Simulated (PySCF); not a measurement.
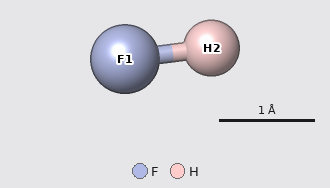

*The input geometry (ball-and-stick view, seen at a tilt; atoms are numbered from 1 in the order of the input).*

Bond lengths as drawn: F–H 0.93 Å.

## Geometry relaxation of HF

The run: geometry relaxation of HF, SMILES F. Method and program: PBE0-D3(BJ)/def2-SVP geometry optimisation, gas phase (PySCF 2.14.0).

### Input
```
{"job": {"xc": "PBE0", "basis": "def2-SVP", "d3": "d3bj", "grid": 1, "kind": "geom"}, "charge": 0, "multiplicity": 1}
F      0.468850    -0.005600    -0.005900
H     -0.463330     0.008140    -0.022390
```

The first line tells a small driver script what to run in PySCF; the rest is the geometry in Å.

### The program's output
```
step   0  E = -100.25826600  max force = 0.013727
step   1  E = -100.25842870  max force = 0.000451
step   2  E = -100.25842931  max force = 0.000034
optimisation converged
```

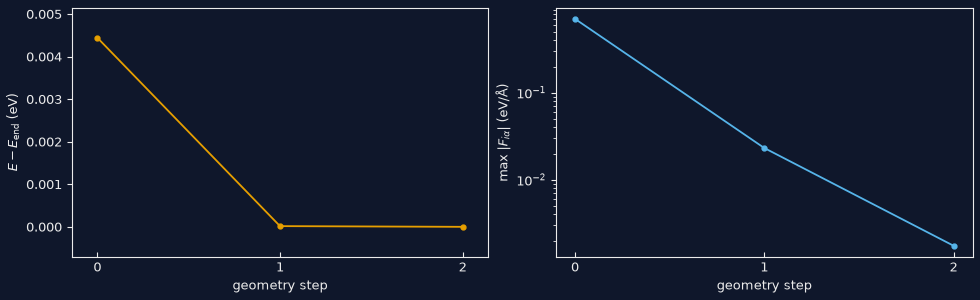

*Progress of the relaxation, step by step (steps are counted from 0).*

The largest moves after the best rigid fit, 0.006 Å, are those of F1 and H2. Largest moves by element: F 0.006 Å, H 0.006 Å. Among the contacts that change: F1–H2 0.932 → 0.920 Å. Over 2 geometry steps the energy falls by 0.004 eV. Largest force component: 0.71 eV/Å at the start, 0.0017 eV/Å at the end. (Atoms are counted from 1 in the order of the input.)

### Summary

- outcome: converged
- total energy: −100.258429 hartree
- dipole moment: 1.86 D
- point group: C*v
- hardware: 1 CPU thread, shared host
- wall time: 0.9 s
- peak memory: 0.21 GiB
